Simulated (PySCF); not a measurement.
# Run report: CH$_{3}$F$_{3}$Si, spin–spin coupling calculation

System: CH$_{3}$F$_{3}$Si, SMILES FC(F)(F)[SiH3].
Method: PBE0/pcSseg-0 indirect spin-spin coupling, non-relativistic, gas phase (PySCF 2.14.0).

Some settings of this run were made unusual or wrong on purpose. The geometry comes from this level: GFN2-xTB, altered. Figures and captions count atoms from 1; the log counts them from 0 in places.

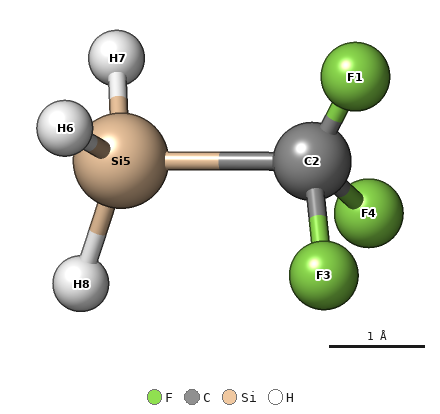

The structure as given in the input (ball-and-stick view, seen at a tilt; atoms are numbered from 1 in the order of the input). Bond lengths as drawn: C–F 1.08 to 1.45 Å, C–Si 2.07 Å and H–Si 1.46 Å.

**Outcome**

| quantity | value |
| --- | --- |
| outcome | converged |
| total energy | −627.202435 hartree |
| HOMO | −8.55 eV |
| LUMO | 0.11 eV |
| dipole moment | 2.57 D |
| hardware | 1 CPU thread, shared host |
| wall time | 6.4 s |
| peak memory | 0.35 GiB |

**What went wrong**

Some settings of this run were drawn to be unusual or wrong. It converged; results that depend on the unusual settings are not reference values.

**The input**
```
{"job": {"kind": "j", "xc": "PBE0", "basis": "pcSseg-0", "scf": {"guess": "random", "max_cycle": 84}}, "charge": 0, "multiplicity": 1}
F      1.531121    -0.209961    -1.109618
C      1.035172    -0.080507    -0.160340
F      1.446693     1.058938     0.630317
F      1.308469    -1.080037     0.849078
Si    -1.026527     0.057990    -0.094790
H     -1.256390     1.215126    -0.951736
H     -1.406131    -1.213745    -0.698402
H     -1.499363     0.229245     1.273607
```

The first line tells a small driver script what to run in PySCF; the rest is the geometry in Å.

Launched with:
```bash
OMP_NUM_THREADS=1 python <driver script> task.json out
```

**Log**
```
start from random orthonormal orbitals
final grid: 74064 points
cycle   1  E = -611.3636002552  dE = -2.641e+02  |g| = 7.185e+00  |ddm| = 9.272e+01
cycle   2  E = -607.1039550612  dE =  4.260e+00  |g| = 8.258e+00  |ddm| = 5.195e+01
cycle   3  E = -626.1816914835  dE = -1.908e+01  |g| = 1.988e+00  |ddm| = 5.215e+01
cycle   4  E = -626.7586005387  dE = -5.769e-01  |g| = 1.507e+00  |ddm| = 4.497e+00
cycle   5  E = -627.1883582966  dE = -4.298e-01  |g| = 2.787e-01  |ddm| = 1.542e+00
cycle   6  E = -627.1960092673  dE = -7.651e-03  |g| = 1.942e-01  |ddm| = 3.918e-01
cycle   7  E = -627.2023625679  dE = -6.353e-03  |g| = 1.582e-02  |ddm| = 1.730e-01
cycle   8  E = -627.2024247420  dE = -6.217e-05  |g| = 6.003e-03  |ddm| = 3.076e-02
cycle   9  E = -627.2024344090  dE = -9.667e-06  |g| = 1.455e-03  |ddm| = 1.058e-02
cycle  10  E = -627.2024347008  dE = -2.918e-07  |g| = 5.630e-04  |ddm| = 1.992e-03
cycle  11  E = -627.2024347707  dE = -6.991e-08  |g| = 1.998e-04  |ddm| = 7.920e-04
cycle  12  E = -627.2024347770  dE = -6.343e-09  |g| = 1.543e-05  |ddm| = 1.796e-04
cycle  13  E = -627.2024347771  dE = -7.731e-11  |g| = 1.811e-06  |ddm| = 3.146e-05
converged SCF energy = -627.2024347771

Indirect spin-spin couplings (Hz)
  i      j    bonds     total        FC       PSO       DSO        SD
  0 F    1 C    1   -345.958  -247.275   -89.066     1.685   -11.303
  0 F    2 F    2    148.947   126.395   -32.700    -0.659    55.911
  0 F    3 F    2    149.008   126.572   -32.894    -0.657    55.987
  0 F    4 Si   2   -183.123  -178.661     4.470     0.098    -9.030
  0 F    5 H    3     -7.939    -8.005     0.181    -0.112    -0.003
  0 F    6 H    3     -7.965    -8.039     0.188    -0.109    -0.006
  0 F    7 H    3     12.550    14.228    -0.010    -1.904     0.235
  1 C    2 F    1   -446.147  -454.394   -10.586     1.574    17.260
  1 C    3 F    1   -446.174  -454.397   -10.606     1.574    17.255
  1 C    4 Si   1   -183.745  -181.141     0.455    -0.175    -2.884
  1 C    5 H    2     -1.731    -1.961    -0.032     0.243     0.019
  1 C    6 H    2     -1.860    -2.093    -0.033     0.246     0.019
  1 C    7 H    2     -5.627    -5.714    -0.030     0.095     0.022
  2 F    3 F    2    385.952   276.169     5.513     0.452   103.818
  2 F    4 Si   2   -125.220  -124.029     0.593    -0.035    -1.748
  2 F    5 H    3     -5.959    -5.784     0.247     0.097    -0.520
  2 F    6 H    3     27.643    28.705     0.349    -1.580     0.169
  2 F    7 H    3     -0.687    -0.393    -0.222     0.179    -0.251
  3 F    4 Si   2   -125.344  -124.225     0.610    -0.035    -1.694
  3 F    5 H    3     27.795    28.869     0.340    -1.582     0.169
  3 F    6 H    3     -5.932    -5.760     0.241     0.110    -0.524
  3 F    7 H    3     -0.641    -0.343    -0.223     0.179    -0.254
  4 Si   5 H    1   -266.486  -266.839     0.343    -0.276     0.286
  4 Si   6 H    1   -266.312  -266.661     0.340    -0.277     0.286
  4 Si   7 H    1   -331.885  -332.464     0.575    -0.266     0.270
  5 H    6 H    2     -3.285    -1.393     0.218    -2.183     0.073
  5 H    7 H    2     -1.739     0.160     0.213    -2.187     0.075
  6 H    7 H    2     -1.821     0.074     0.212    -2.183     0.075
```

Hardware used: one thread of Arm Neoverse V1. The machine was shared with other jobs.
